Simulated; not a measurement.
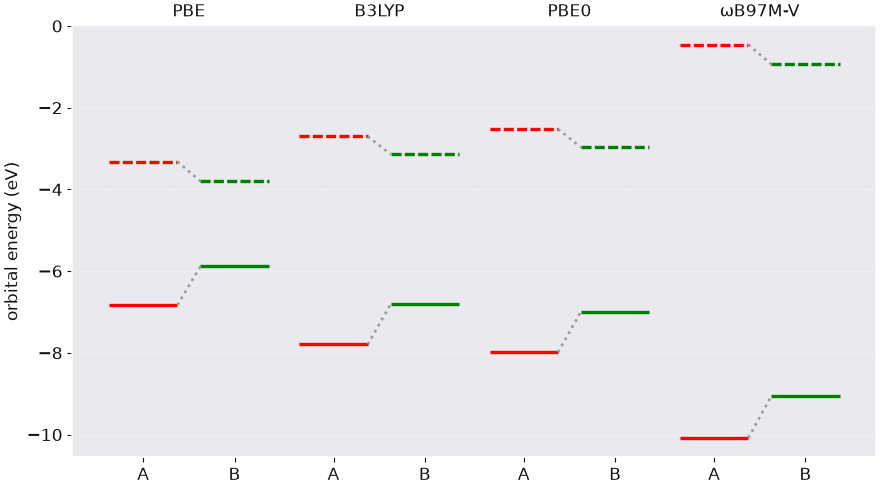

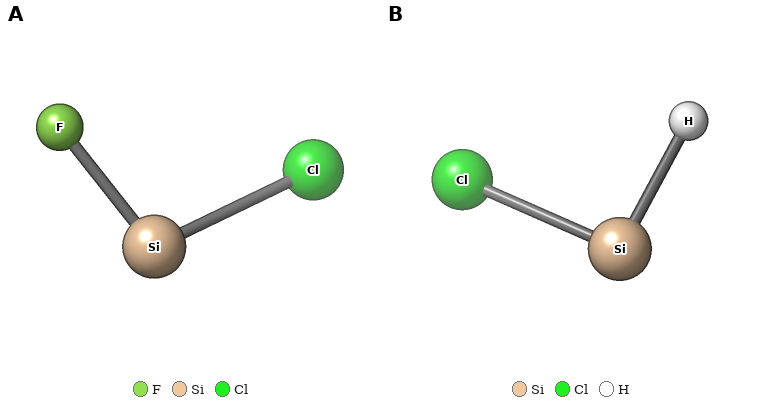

One change: A, SiClF (SMILES F[Si]Cl), becomes B, SiHCl (SMILES [SiH]Cl). F on Si is replaced by H. HOMO (solid) and LUMO (dashed) computed in def2-TZVPP at PBE0-D4/def2-TZVP geometries, both minima by their frequencies, gas phase.

What does the change do to HOMO and LUMO?

Answer. PBE: the HOMO rises by 0.94 eV, the LUMO falls by 0.48 eV, and the separation goes from 3.51 to 2.09 eV. B3LYP: the HOMO rises by 0.98 eV, the LUMO falls by 0.44 eV, and the separation goes from 5.09 to 3.67 eV. PBE0: the HOMO rises by 0.99 eV, the LUMO falls by 0.45 eV, and the separation goes from 5.46 to 4.02 eV. ωB97M-V: the HOMO rises by 1.02 eV, the LUMO falls by 0.48 eV, and the separation goes from 9.62 to 8.13 eV.

Do the functionals agree on the effect?

Answer. They agree on the direction for both levels; the HOMO shift lies between 0.94 and 1.02 eV and the LUMO shift between −0.48 and −0.44 eV, while the separations themselves differ by up to 6.1 eV between functionals.
